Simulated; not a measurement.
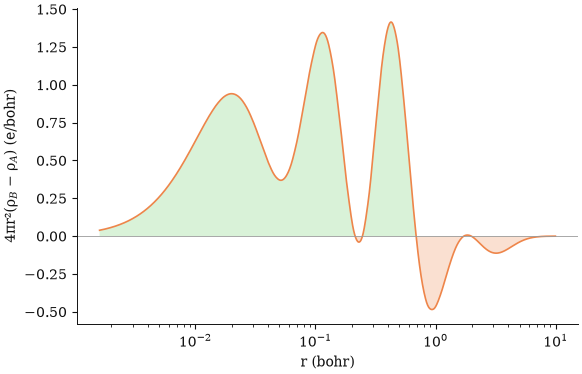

Two nuclei with the same 31 electrons, [Ar] 3d10 4s2 4p1 (high spin), were computed: Ge⁺; Z = 31.5 with 31 electrons. The calculation used the in-house radial solver at this level: scalar-relativistic Kohn-Sham, LDA (Slater exchange, Perdew-Wang correlation), spin-polarised, spherical densities, finite nucleus.

The plot shows the radial density of run B less that of run A; on the logarithmic r axis, areas aren't charges.

### Assign A and B and describe the change of the density.

A is Z = 31.5 with 31 electrons; B is Ge⁺. B holds 0.51 electrons more than A where the difference is positive (most at r = 0.43 bohr) and 0.51 electrons fewer where it is negative (most at r = 0.94 bohr), with no net change. The larger nuclear charge draws every shell in.

Cost: two timed runs behind this took 0.18 s of wall time each, on one thread (processor not recorded).
